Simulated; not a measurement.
**GaH$_{2}$ClO: molecular dynamics (part 1 of 3)**

- system: GaH$_{2}$ClO
- method: RKS revPBE-D4/def2-SVP

It belongs to a series of runs on one base structure; here: dynamics from the highest image of the converged band. Figures and captions count atoms from 1; the log counts them from 0 in places.

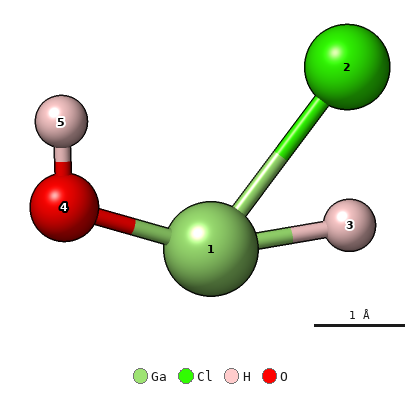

The input geometry (ball-and-stick view, seen at a tilt; atoms are numbered from 1 in the order of the input). Sticks mark near contacts.

**Results in brief**

```csv
quantity,value
outcome,finished
mean temperature over the second half,2839 K
trajectory,"200 steps, 100 fs"
ensemble,nve
temperature in the input,100.0 K
time step,0.5 fs
potential energy (last step),−66962.2497 eV
mean-field energy (last step),−66962.0297 eV
largest force (length of the vector) (last step),3.299 eV/Å
hardware,"1 thread of Arm Neoverse V1, 24 GiB of memory available, shared host"
wall time,5.6 min
peak memory,0.12 GiB
```

**Remarks**

So short a trajectory is not equilibrated.

**The input**
```yaml
crystal:
  periodic: [false, false, false]
  atoms:
    - { symbol: Ga, position_ang: [0.307199, 0.102867, -0.65921] }
    - { symbol: Cl, position_ang: [0.993631, -0.344332, 1.750533] }
    - { symbol: H, position_ang: [1.693559, 0.22158, 0.186671] }
    - { symbol: O, position_ang: [-1.444467, -0.258677, -0.892034] }
    - { symbol: H, position_ang: [-1.842621, -0.568135, -0.052262] }
basis:
  gaussian: { orbitals: def2-SVP }
hamiltonian:
  xc: revpbe
  dispersion: d4
md:
  timestep: 0.5
  n_steps: 200
  ensemble: nve
  temperature: 100.0
  initial_velocities: maxwell_boltzmann
  seed: 3081
```

Run as:
```bash
dft run input.yaml --threads 1 --pin off --max-ram 2048MiB --backend cpu --events-out ev --progress --plain --runs-dir out
```

**What the program printed**
```
Engine: dft, aarch64-unknown-linux-gnu
Functional definition: revPBE
  parameter kappa = 1.245
  parameter beta = 0.06672455060314922
  exchange = pbe_x(kappa = kappa, mu = beta*pi^2/3)
  correlation = pbe_c(beta = beta)
809 factors; their error is unknown
mean field evaluation 1: about -66954.1223 eV, gradient 6.4e1 eV
mean field evaluation 2: about -66865.2219 eV, gradient 1.8e2 eV
mean field evaluation 4: about -66958.9151 eV, gradient 2.8e1 eV
mean field evaluation 8: about -66961.4246 eV, gradient 2.0e-1 eV
mean field evaluation 16: about -66961.3863 eV, gradient 2.0e-4 eV
mean field -66961.38629098 eV, -2460.7855581357 hartree, gradient 4.8e-5 eV, S^2 0.000000; 0 other end points of the search recorded, 0 dependent functions left out
the calculation of the forces begins
reference -66961.38633086 eV, -2460.7855596013 hartree; 29, 29 occupied and 45, 45 virtual orbitals, 809 factors
md step     0: t =     0.00 fs  T =   100.0 K  F+E_penalty+E_count = -66961.62002301 eV  E_kin = 0.038778 eV  conserved = -66961.58124501 eV  (27 SCF iters)
these checks for a lower state are left out or cut short: starts, cluster_reference, orbital_swaps, neighbouring_geometries, increment
809 factors; their error is unknown
mean field -66961.38606764 eV, -2460.7855499281 hartree, gradient 4.8e-5 eV, S^2 0.000000; 0 other end points of the search recorded, 0 dependent functions left out
the calculation of the forces begins
reference -66961.38610752 eV, -2460.7855513936 hartree; 29, 29 occupied and 45, 45 virtual orbitals, 809 factors
md step     1: t =     0.50 fs  T =    99.1 K  F+E_penalty+E_count = -66961.61966677 eV  E_kin = 0.038432 eV  conserved = -66961.58123526 eV  (26 SCF iters)
[... from here on the SCF iterations and repeated set-up lines of each step are left out, up to the last step ...]
md step     2: t =     1.00 fs  T =    96.8 K  F+E_penalty+E_count = -66961.61874032 eV  E_kin = 0.037528 eV  conserved = -66961.58121236 eV  (26 SCF iters)
md step     3: t =     1.50 fs  T =    93.9 K  F+E_penalty+E_count = -66961.61759342 eV  E_kin = 0.036407 eV  conserved = -66961.58118690 eV  (26 SCF iters)
md step     4: t =     2.00 fs  T =    91.4 K  F+E_penalty+E_count = -66961.61661592 eV  E_kin = 0.035445 eV  conserved = -66961.58117126 eV  (26 SCF iters)
md step     5: t =     2.50 fs  T =    89.9 K  F+E_penalty+E_count = -66961.61604943 eV  E_kin = 0.034877 eV  conserved = -66961.58117261 eV  (26 SCF iters)
md step     6: t =     3.00 fs  T =    89.5 K  F+E_penalty+E_count = -66961.61587624 eV  E_kin = 0.034687 eV  conserved = -66961.58118889 eV  (26 SCF iters)
md step     7: t =     3.50 fs  T =    89.3 K  F+E_penalty+E_count = -66961.61584790 eV  E_kin = 0.034637 eV  conserved = -66961.58121065 eV  (26 SCF iters)
md step     8: t =     4.00 fs  T =    88.7 K  F+E_penalty+E_count = -66961.61563326 eV  E_kin = 0.034408 eV  conserved = -66961.58122569 eV  (26 SCF iters)
md step     9: t =     4.50 fs  T =    87.1 K  F+E_penalty+E_count = -66961.61500349 eV  E_kin = 0.033777 eV  conserved = -66961.58122610 eV  (26 SCF iters)
md step    10: t =     5.00 fs  T =    84.4 K  F+E_penalty+E_count = -66961.61395489 eV  E_kin = 0.032743 eV  conserved = -66961.58121144 eV  (26 SCF iters)
md step    11: t =     5.50 fs  T =    81.3 K  F+E_penalty+E_count = -66961.61271818 eV  E_kin = 0.031530 eV  conserved = -66961.58118783 eV  (26 SCF iters)
md step    12: t =     6.00 fs  T =    78.7 K  F+E_penalty+E_count = -66961.61166392 eV  E_kin = 0.030499 eV  conserved = -66961.58116468 eV  (26 SCF iters)
md step    13: t =     6.50 fs  T =    77.4 K  F+E_penalty+E_count = -66961.61115627 eV  E_kin = 0.030006 eV  conserved = -66961.58115054 eV  (26 SCF iters)
md step    14: t =     7.00 fs  T =    78.1 K  F+E_penalty+E_count = -66961.61141865 eV  E_kin = 0.030269 eV  conserved = -66961.58114998 eV  (26 SCF iters)
md step    15: t =     7.50 fs  T =    80.7 K  F+E_penalty+E_count = -66961.61246131 eV  E_kin = 0.031299 eV  conserved = -66961.58116217 eV  (26 SCF iters)
md step    16: t =     8.00 fs  T =    84.9 K  F+E_penalty+E_count = -66961.61409339 eV  E_kin = 0.032914 eV  conserved = -66961.58117970 eV  (26 SCF iters)
md step    17: t =     8.50 fs  T =    89.8 K  F+E_penalty+E_count = -66961.61602419 eV  E_kin = 0.034828 eV  conserved = -66961.58119612 eV  (25 SCF iters)
md step    18: t =     9.00 fs  T =    94.9 K  F+E_penalty+E_count = -66961.61800018 eV  E_kin = 0.036799 eV  conserved = -66961.58120097 eV  (26 SCF iters)
md step    19: t =     9.50 fs  T =   100.0 K  F+E_penalty+E_count = -66961.61995139 eV  E_kin = 0.038762 eV  conserved = -66961.58118939 eV  (26 SCF iters)
md step    20: t =    10.00 fs  T =   105.5 K  F+E_penalty+E_count = -66961.62206424 eV  E_kin = 0.040901 eV  conserved = -66961.58116354 eV  (29 SCF iters)
md step    21: t =    10.50 fs  T =   112.5 K  F+E_penalty+E_count = -66961.62474552 eV  E_kin = 0.043613 eV  conserved = -66961.58113253 eV  (26 SCF iters)
md step    22: t =    11.00 fs  T =   122.2 K  F+E_penalty+E_count = -66961.62848086 eV  E_kin = 0.047373 eV  conserved = -66961.58110822 eV  (26 SCF iters, 3 dispersion substeps)
md step    23: t =    11.50 fs  T =   135.5 K  F+E_penalty+E_count = -66961.63365142 eV  E_kin = 0.052552 eV  conserved = -66961.58109909 eV  (26 SCF iters, 3 dispersion substeps)
md step    24: t =    12.00 fs  T =   152.9 K  F+E_penalty+E_count = -66961.64040487 eV  E_kin = 0.059300 eV  conserved = -66961.58110527 eV  (26 SCF iters, 3 dispersion substeps)
md step    25: t =    12.50 fs  T =   174.2 K  F+E_penalty+E_count = -66961.64865325 eV  E_kin = 0.067535 eV  conserved = -66961.58111858 eV  (26 SCF iters, 3 dispersion substeps)
md step    26: t =    13.00 fs  T =   198.7 K  F+E_penalty+E_count = -66961.65819820 eV  E_kin = 0.077071 eV  conserved = -66961.58112722 eV  (27 SCF iters, 3 dispersion substeps)
md step    27: t =    13.50 fs  T =   226.4 K  F+E_penalty+E_count = -66961.66891231 eV  E_kin = 0.087790 eV  conserved = -66961.58112214 eV  (27 SCF iters, 3 dispersion substeps)
md step    28: t =    14.00 fs  T =   257.3 K  F+E_penalty+E_count = -66961.68088067 eV  E_kin = 0.099780 eV  conserved = -66961.58110113 eV  (26 SCF iters, 3 dispersion substeps)
md step    29: t =    14.50 fs  T =   292.4 K  F+E_penalty+E_count = -66961.69443824 eV  E_kin = 0.113369 eV  conserved = -66961.58106890 eV  (26 SCF iters, 3 dispersion substeps)
md step    30: t =    15.00 fs  T =   332.8 K  F+E_penalty+E_count = -66961.71009842 eV  E_kin = 0.129064 eV  conserved = -66961.58103482 eV  (26 SCF iters, 3 dispersion substeps)
md step    31: t =    15.50 fs  T =   380.1 K  F+E_penalty+E_count = -66961.72841286 eV  E_kin = 0.147405 eV  conserved = -66961.58100778 eV  (26 SCF iters, 3 dispersion substeps)
md step    32: t =    16.00 fs  T =   435.4 K  F+E_penalty+E_count = -66961.74982818 eV  E_kin = 0.168834 eV  conserved = -66961.58099435 eV  (26 SCF iters, 3 dispersion substeps)
md step    33: t =    16.50 fs  T =   499.2 K  F+E_penalty+E_count = -66961.77458769 eV  E_kin = 0.193592 eV  conserved = -66961.58099548 eV  (26 SCF iters, 3 dispersion substeps)
md step    34: t =    17.00 fs  T =   571.7 K  F+E_penalty+E_count = -66961.80271451 eV  E_kin = 0.221707 eV  conserved = -66961.58100735 eV  (26 SCF iters, 3 dispersion substeps)
md step    35: t =    17.50 fs  T =   652.6 K  F+E_penalty+E_count = -66961.83407584 eV  E_kin = 0.253054 eV  conserved = -66961.58102227 eV  (26 SCF iters, 3 dispersion substeps)
md step    36: t =    18.00 fs  T =   741.3 K  F+E_penalty+E_count = -66961.86850677 eV  E_kin = 0.287475 eV  conserved = -66961.58103181 eV  (26 SCF iters, 3 dispersion substeps)
md step    37: t =    18.50 fs  T =   837.9 K  F+E_penalty+E_count = -66961.90594478 eV  E_kin = 0.324914 eV  conserved = -66961.58103064 eV  (26 SCF iters, 3 dispersion substeps)
md step    38: t =    19.00 fs  T =   942.5 K  F+E_penalty+E_count = -66961.94651425 eV  E_kin = 0.365494 eV  conserved = -66961.58102012 eV  (26 SCF iters, 3 dispersion substeps)
md step    39: t =    19.50 fs  T =  1056.0 K  F+E_penalty+E_count = -66961.99050801 eV  E_kin = 0.409499 eV  conserved = -66961.58100855 eV  (26 SCF iters, 3 dispersion substeps)
md step    40: t =    20.00 fs  T =  1179.1 K  F+E_penalty+E_count = -66962.03825633 eV  E_kin = 0.457247 eV  conserved = -66961.58100922 eV  (26 SCF iters, 3 dispersion substeps)
md step    41: t =    20.50 fs  T =  1312.3 K  F+E_penalty+E_count = -66962.08992681 eV  E_kin = 0.508893 eV  conserved = -66961.58103371 eV  (26 SCF iters, 3 dispersion substeps)
md step    42: t =    21.00 fs  T =  1455.1 K  F+E_penalty+E_count = -66962.14535067 eV  E_kin = 0.564265 eV  conserved = -66961.58108561 eV  (25 SCF iters, 3 dispersion substeps)
md step    43: t =    21.50 fs  T =  1606.1 K  F+E_penalty+E_count = -66962.20396710 eV  E_kin = 0.622808 eV  conserved = -66961.58115891 eV  (28 SCF iters, 3 dispersion substeps)
md step    44: t =    22.00 fs  T =  1763.0 K  F+E_penalty+E_count = -66962.26491328 eV  E_kin = 0.683672 eV  conserved = -66961.58124165 eV  (25 SCF iters, 3 dispersion substeps)
md step    45: t =    22.50 fs  T =  1923.5 K  F+E_penalty+E_count = -66962.32720472 eV  E_kin = 0.745882 eV  conserved = -66961.58132234 eV  (26 SCF iters, 3 dispersion substeps)
md step    46: t =    23.00 fs  T =  2085.0 K  F+E_penalty+E_count = -66962.38991054 eV  E_kin = 0.808517 eV  conserved = -66961.58139381 eV  (26 SCF iters, 3 dispersion substeps)
md step    47: t =    23.50 fs  T =  2245.6 K  F+E_penalty+E_count = -66962.45225764 eV  E_kin = 0.870802 eV  conserved = -66961.58145523 eV  (26 SCF iters, 3 dispersion substeps)
md step    48: t =    24.00 fs  T =  2403.7 K  F+E_penalty+E_count = -66962.51363451 eV  E_kin = 0.932121 eV  conserved = -66961.58151364 eV  (26 SCF iters, 3 dispersion substeps)
md step    49: t =    24.50 fs  T =  2558.0 K  F+E_penalty+E_count = -66962.57349823 eV  E_kin = 0.991926 eV  conserved = -66961.58157227 eV  (26 SCF iters, 3 dispersion substeps)
md step    50: t =    25.00 fs  T =  2706.8 K  F+E_penalty+E_count = -66962.63127728 eV  E_kin = 1.049641 eV  conserved = -66961.58163639 eV  (25 SCF iters, 3 dispersion substeps)
md step    51: t =    25.50 fs  T =  2848.5 K  F+E_penalty+E_count = -66962.68629673 eV  E_kin = 1.104590 eV  conserved = -66961.58170663 eV  (25 SCF iters, 3 dispersion substeps)
md step    52: t =    26.00 fs  T =  2981.1 K  F+E_penalty+E_count = -66962.73777469 eV  E_kin = 1.155998 eV  conserved = -66961.58177642 eV  (25 SCF iters, 3 dispersion substeps)
md step    53: t =    26.50 fs  T =  3102.5 K  F+E_penalty+E_count = -66962.78490780 eV  E_kin = 1.203070 eV  conserved = -66961.58183741 eV  (25 SCF iters, 3 dispersion substeps)
md step    54: t =    27.00 fs  T =  3210.9 K  F+E_penalty+E_count = -66962.82700827 eV  E_kin = 1.245128 eV  conserved = -66961.58188004 eV  (25 SCF iters, 5 dispersion substeps)
md step    55: t =    27.50 fs  T =  3305.4 K  F+E_penalty+E_count = -66962.86365619 eV  E_kin = 1.281760 eV  conserved = -66961.58189657 eV  (24 SCF iters, 5 dispersion substeps)
md step    56: t =    28.00 fs  T =  3385.7 K  F+E_penalty+E_count = -66962.89481150 eV  E_kin = 1.312924 eV  conserved = -66961.58188705 eV  (25 SCF iters, 5 dispersion substeps)
md step    57: t =    28.50 fs  T =  3452.9 K  F+E_penalty+E_count = -66962.92081287 eV  E_kin = 1.338953 eV  conserved = -66961.58185982 eV  (25 SCF iters, 5 dispersion substeps)
md step    58: t =    29.00 fs  T =  3508.2 K  F+E_penalty+E_count = -66962.94224602 eV  E_kin = 1.360417 eV  conserved = -66961.58182906 eV  (25 SCF iters, 5 dispersion substeps)
md step    59: t =    29.50 fs  T =  3553.3 K  F+E_penalty+E_count = -66962.95972578 eV  E_kin = 1.377917 eV  conserved = -66961.58180838 eV  (25 SCF iters, 5 dispersion substeps)
md step    60: t =    30.00 fs  T =  3589.4 K  F+E_penalty+E_count = -66962.97369114 eV  E_kin = 1.391888 eV  conserved = -66961.58180334 eV  (25 SCF iters, 5 dispersion substeps)
md step    61: t =    30.50 fs  T =  3616.8 K  F+E_penalty+E_count = -66962.98431911 eV  E_kin = 1.402510 eV  conserved = -66961.58180932 eV  (25 SCF iters, 5 dispersion substeps)
md step    62: t =    31.00 fs  T =  3635.5 K  F+E_penalty+E_count = -66962.99159325 eV  E_kin = 1.409778 eV  conserved = -66961.58181563 eV  (25 SCF iters, 5 dispersion substeps)
md step    63: t =    31.50 fs  T =  3645.5 K  F+E_penalty+E_count = -66962.99547233 eV  E_kin = 1.413661 eV  conserved = -66961.58181150 eV  (24 SCF iters, 5 dispersion substeps)
md step    64: t =    32.00 fs  T =  3647.1 K  F+E_penalty+E_count = -66962.99605882 eV  E_kin = 1.414267 eV  conserved = -66961.58179218 eV  (25 SCF iters, 5 dispersion substeps)
md step    65: t =    32.50 fs  T =  3641.0 K  F+E_penalty+E_count = -66962.99367346 eV  E_kin = 1.411912 eV  conserved = -66961.58176120 eV  (25 SCF iters, 3 dispersion substeps)
md step    66: t =    33.00 fs  T =  3628.5 K  F+E_penalty+E_count = -66962.98880464 eV  E_kin = 1.407077 eV  conserved = -66961.58172747 eV  (26 SCF iters, 3 dispersion substeps)
md step    67: t =    33.50 fs  T =  3611.0 K  F+E_penalty+E_count = -66962.98196797 eV  E_kin = 1.400266 eV  conserved = -66961.58170212 eV  (25 SCF iters, 3 dispersion substeps)
md step    68: t =    34.00 fs  T =  3589.3 K  F+E_penalty+E_count = -66962.97353739 eV  E_kin = 1.391845 eV  conserved = -66961.58169240 eV  (25 SCF iters, 3 dispersion substeps)
md step    69: t =    34.50 fs  T =  3563.7 K  F+E_penalty+E_count = -66962.96362434 eV  E_kin = 1.381923 eV  conserved = -66961.58170138 eV  (25 SCF iters, 3 dispersion substeps)
md step    70: t =    35.00 fs  T =  3533.7 K  F+E_penalty+E_count = -66962.95203689 eV  E_kin = 1.370312 eV  conserved = -66961.58172455 eV  (25 SCF iters, 3 dispersion substeps)
md step    71: t =    35.50 fs  T =  3498.4 K  F+E_penalty+E_count = -66962.93834385 eV  E_kin = 1.356591 eV  conserved = -66961.58175315 eV  (25 SCF iters, 3 dispersion substeps)
md step    72: t =    36.00 fs  T =  3456.2 K  F+E_penalty+E_count = -66962.92201743 eV  E_kin = 1.340242 eV  conserved = -66961.58177579 eV  (25 SCF iters, 3 dispersion substeps)
md step    73: t =    36.50 fs  T =  3406.1 K  F+E_penalty+E_count = -66962.90260940 eV  E_kin = 1.320826 eV  conserved = -66961.58178361 eV  (25 SCF iters, 3 dispersion substeps)
md step    74: t =    37.00 fs  T =  3347.6 K  F+E_penalty+E_count = -66962.87989057 eV  E_kin = 1.298116 eV  conserved = -66961.58177427 eV  (25 SCF iters, 3 dispersion substeps)
md step    75: t =    37.50 fs  T =  3280.5 K  F+E_penalty+E_count = -66962.85388545 eV  E_kin = 1.272131 eV  conserved = -66961.58175415 eV  (25 SCF iters, 3 dispersion substeps)
md step    76: t =    38.00 fs  T =  3205.5 K  F+E_penalty+E_count = -66962.82477941 eV  E_kin = 1.243045 eV  conserved = -66961.58173405 eV  (25 SCF iters, 3 dispersion substeps)
md step    77: t =    38.50 fs  T =  3123.0 K  F+E_penalty+E_count = -66962.79275362 eV  E_kin = 1.211030 eV  conserved = -66961.58172381 eV  (25 SCF iters, 3 dispersion substeps)
md step    78: t =    39.00 fs  T =  3032.9 K  F+E_penalty+E_count = -66962.75783984 eV  E_kin = 1.176115 eV  conserved = -66961.58172497 eV  (25 SCF iters, 3 dispersion substeps)
md step    79: t =    39.50 fs  T =  2935.1 K  F+E_penalty+E_count = -66962.71989977 eV  E_kin = 1.138171 eV  conserved = -66961.58172922 eV  (25 SCF iters, 3 dispersion substeps)
md step    80: t =    40.00 fs  T =  2829.0 K  F+E_penalty+E_count = -66962.67875747 eV  E_kin = 1.097036 eV  conserved = -66961.58172191 eV  (25 SCF iters, 3 dispersion substeps)
md step    81: t =    40.50 fs  T =  2714.8 K  F+E_penalty+E_count = -66962.63442065 eV  E_kin = 1.052730 eV  conserved = -66961.58169074 eV  (25 SCF iters, 3 dispersion substeps)
md step    82: t =    41.00 fs  T =  2593.3 K  F+E_penalty+E_count = -66962.58727636 eV  E_kin = 1.005647 eV  conserved = -66961.58162947 eV  (25 SCF iters, 3 dispersion substeps)
md step    83: t =    41.50 fs  T =  2467.0 K  F+E_penalty+E_count = -66962.53817986 eV  E_kin = 0.956637 eV  conserved = -66961.58154293 eV  (25 SCF iters, 3 dispersion substeps)
md step    84: t =    42.00 fs  T =  2338.8 K  F+E_penalty+E_count = -66962.48839160 eV  E_kin = 0.906951 eV  conserved = -66961.58144025 eV  (24 SCF iters, 3 dispersion substeps)
md step    85: t =    42.50 fs  T =  2212.8 K  F+E_penalty+E_count = -66962.43941907 eV  E_kin = 0.858082 eV  conserved = -66961.58133700 eV  (25 SCF iters, 3 dispersion substeps)
md step    86: t =    43.00 fs  T =  2092.8 K  F+E_penalty+E_count = -66962.39280747 eV  E_kin = 0.811565 eV  conserved = -66961.58124294 eV  (25 SCF iters, 3 dispersion substeps)
md step    87: t =    43.50 fs  T =  1982.6 K  F+E_penalty+E_count = -66962.34997009 eV  E_kin = 0.768805 eV  conserved = -66961.58116509 eV  (28 SCF iters, 3 dispersion substeps)
md step    88: t =    44.00 fs  T =  1885.0 K  F+E_penalty+E_count = -66962.31207893 eV  E_kin = 0.730974 eV  conserved = -66961.58110471 eV  (26 SCF iters, 3 dispersion substeps)
md step    89: t =    44.50 fs  T =  1802.5 K  F+E_penalty+E_count = -66962.28004079 eV  E_kin = 0.698982 eV  conserved = -66961.58105897 eV  (26 SCF iters, 3 dispersion substeps)
md step    90: t =    45.00 fs  T =  1736.9 K  F+E_penalty+E_count = -66962.25454186 eV  E_kin = 0.673519 eV  conserved = -66961.58102263 eV  (25 SCF iters, 3 dispersion substeps)
md step    91: t =    45.50 fs  T =  1689.4 K  F+E_penalty+E_count = -66962.23612552 eV  E_kin = 0.655134 eV  conserved = -66961.58099202 eV  (25 SCF iters, 3 dispersion substeps)
md step    92: t =    46.00 fs  T =  1661.5 K  F+E_penalty+E_count = -66962.22524933 eV  E_kin = 0.644282 eV  conserved = -66961.58096740 eV  (26 SCF iters, 3 dispersion substeps)
md step    93: t =    46.50 fs  T =  1653.8 K  F+E_penalty+E_count = -66962.22227674 eV  E_kin = 0.641322 eV  conserved = -66961.58095469 eV  (26 SCF iters, 3 dispersion substeps)
md step    94: t =    47.00 fs  T =  1667.0 K  F+E_penalty+E_count = -66962.22738401 eV  E_kin = 0.646421 eV  conserved = -66961.58096347 eV  (26 SCF iters, 3 dispersion substeps)
md step    95: t =    47.50 fs  T =  1700.5 K  F+E_penalty+E_count = -66962.24041428 eV  E_kin = 0.659412 eV  conserved = -66961.58100199 eV  (26 SCF iters, 3 dispersion substeps)
md step    96: t =    48.00 fs  T =  1752.8 K  F+E_penalty+E_count = -66962.26075375 eV  E_kin = 0.679683 eV  conserved = -66961.58107114 eV  (25 SCF iters, 3 dispersion substeps)
md step    97: t =    48.50 fs  T =  1821.0 K  F+E_penalty+E_count = -66962.28731527 eV  E_kin = 0.706151 eV  conserved = -66961.58116428 eV  (26 SCF iters, 3 dispersion substeps)
md step    98: t =    49.00 fs  T =  1901.6 K  F+E_penalty+E_count = -66962.31865680 eV  E_kin = 0.737390 eV  conserved = -66961.58126654 eV  (25 SCF iters, 3 dispersion substeps)
md step    99: t =    49.50 fs  T =  1990.4 K  F+E_penalty+E_count = -66962.35320695 eV  E_kin = 0.771845 eV  conserved = -66961.58136221 eV  (25 SCF iters, 3 dispersion substeps)
md step   100: t =    50.00 fs  T =  2083.8 K  F+E_penalty+E_count = -66962.38950252 eV  E_kin = 0.808061 eV  conserved = -66961.58144142 eV  (25 SCF iters, 3 dispersion substeps)
md step   101: t =    50.50 fs  T =  2178.7 K  F+E_penalty+E_count = -66962.42634710 eV  E_kin = 0.844845 eV  conserved = -66961.58150171 eV  (25 SCF iters, 3 dispersion substeps)
md step   102: t =    51.00 fs  T =  2272.7 K  F+E_penalty+E_count = -66962.46285134 eV  E_kin = 0.881304 eV  conserved = -66961.58154741 eV  (25 SCF iters, 3 dispersion substeps)
```
